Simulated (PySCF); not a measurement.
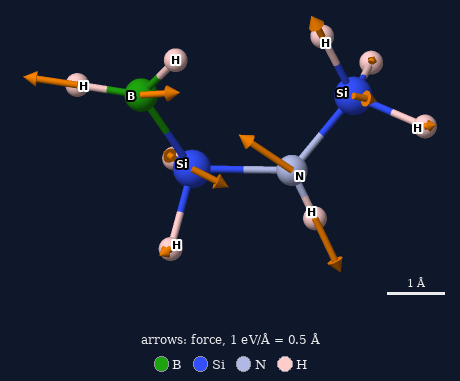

Starting geometry of BSi$_{2}$NH$_{8}$ with the computed forces as orange arrows. A ball-and-stick model, seen at a tilt.

The start comes from GFN2-xTB. Its atoms were then displaced at random by about 0.01 Å.

These are results of PBE0-D3(BJ)/def2-SVP geometry optimisation, gas phase (PySCF 2.14.0, density-fitted response routines), not measurements. 

Q: What follows when this structure is relaxed?

A: It isn't relaxed: the largest force vector, on the N atom, is 2.35 eV/Å. The final displacements have little in common with the starting forces (cosine between the two patterns 0.06). An H atom moves most after the best rigid fit: 0.59 Å. Largest moves by element: H 0.59 Å, N 0.19 Å, B 0.15 Å, Si 0.06 Å. Some distances before and after: B–H 1.139 → 1.210 Å, B–Si 1.957 → 2.009 Å, H–Si 1.443 → 1.493 Å, H–N 0.974 → 1.017 Å. Bond angles that change, for instance: B–Si–H 113.0° → 106.7°, N–Si–H 106.4° → 111.9°, B–Si–H 113.8° → 108.7°. Among other motions, groups turn about N–Si by about 30°. Over 13 geometry steps the energy falls by 26.1 kJ/mol.

Time and hardware: the PBE0-D3(BJ)/def2-SVP geometry optimisation behind this (12 atoms in its input) took 43 s of wall time on one thread of Arm Neoverse V2, with a peak memory of 0.43 GiB. The host was shared with other jobs.
